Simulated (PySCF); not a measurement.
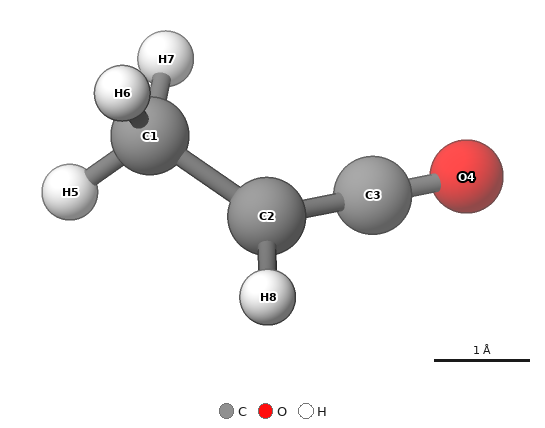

Fig. 1: The structure as given in the input (ball-and-stick view, seen at a tilt; atoms are numbered from 1 in the order of the input). Bond lengths as drawn: C–C 1.31 to 1.50 Å, C–H 1.08 to 1.09 Å and C–O 1.16 Å.

Run report: C$_{3}$H$_{4}$O (charge +1), single-point calculation

- system: C$_{3}$H$_{4}$O, charge +1, multiplicity 2
- method: BHLYP/cc-pVDZ, UKS (PySCF 2.14.0)

The geometry is that of the parent species in another charge or spin state. The geometry comes from this level: PBE0-D4/def2-TZVP.

### Input file (input.py)
```python
from pyscf import gto, dft

molecule = gto.Mole()
molecule.atom = [
    ('C', (-0.527260, 0.797080, -0.183660)),
    ('C', (-0.086970, -0.563690, 0.274760)),
    ('C', (1.122630, -1.027770, 0.097370)),
    ('O', (2.196540, -1.437400, -0.061070)),
    ('H', (-1.351730, 0.723880, -0.897750)),
    ('H', (-0.866500, 1.405090, 0.659100)),
    ('H', (0.287360, 1.332930, -0.671970)),
    ('H', (-0.774070, -1.230150, 0.783200)),
]
molecule.charge = 1
molecule.spin = 1
molecule.max_memory = 1860
molecule.basis = 'cc-pvdz'
molecule.verbose = 3
molecule.build()

calc0 = dft.UKS(molecule, xc='bhandhlyp')
calc0.conv_tol = 1e-10
calc0.grids.level = 5
calc0.kernel()
if not calc0.converged:
    calc0 = calc0.newton().run(calc0.mo_coeff, calc0.mo_occ)

e_final = calc0.e_tot
print('Final energy', e_final)
```

Launch command:
```bash
OMP_NUM_THREADS=1 python input.py
```

### Output
```
WARN: HOMO -0.246068469460301 >= LUMO -0.246068469460301

converged SCF energy = -191.486451126711  <S^2> = 0.76697655  2S+1 = 2.0169051
Final energy -191.48645112671142
```

### Results in brief

| quantity | value |
| --- | --- |
| outcome | converged |
| total energy | −191.486451 hartree |
| basis functions | 76 |
| ⟨S²⟩ | 0.767 |
| hardware | 1 thread of Arm Neoverse V2, 24 GiB of memory available, shared host |
| wall time | 31 s |
| peak memory | 0.4 GiB |

### Notes

Further notes kept with the run: dipole of an ion depends on the origin.
